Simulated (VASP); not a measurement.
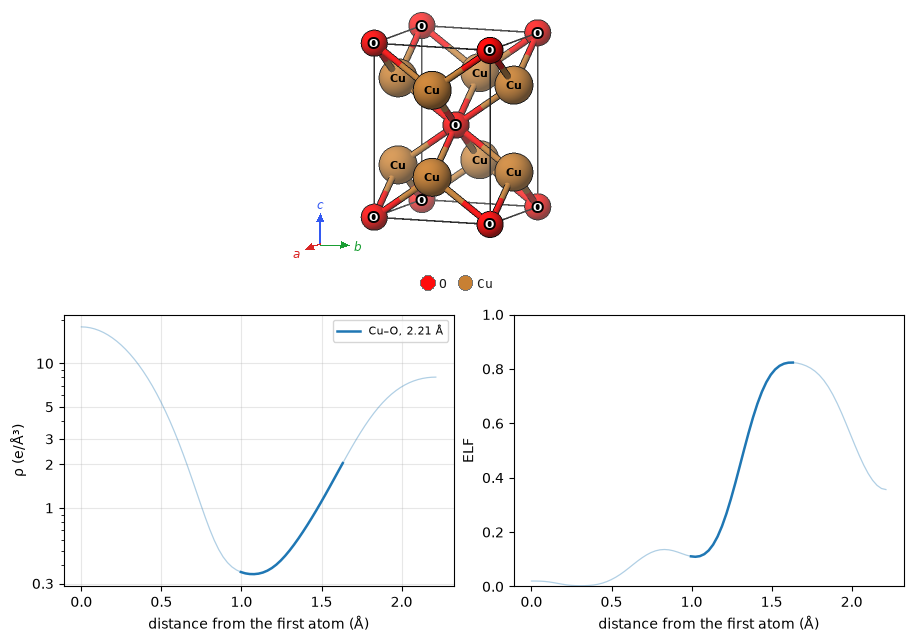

Figure 1: Cu₂O. Valence electron density and ELF along straight lines between neighbouring atoms. Thin, pale parts lie inside the atomic spheres. The structure is drawn too.

Space group I4/mmm; a generated structure, not necessarily the stable one; changed on purpose from its base cell (biaxial xy strain +0.6%); computed pressure about 5 GPa in this cell.

Method: VASP 6.6.1, Kohn-Sham DFT of a periodic cell, PBE, VASP PAW PBE potentials, recommended.

The density is the valence pseudo-density of a PAW calculation; it isn't the true density close to the nuclei.

Question: What can be read from the curves?

Answer: Cu–O (2.21 Å): ρ is about 0.35 e/Å³ halfway; the ELF peaks at about 0.80 in the valence shell of O, 0.6 Å from its nucleus, and is about 0.15 at the midpoint; no shared electron pair shows on this line.

The PBE single point behind this (3 atoms in its input) took 48 s (wall time) on one MPI rank of Intel Xeon Platinum 8488C (Sapphire Rapids). Launch command: `mpirun -np 1 vasp_std > vasp.out`. The host was shared, so the time is rough.
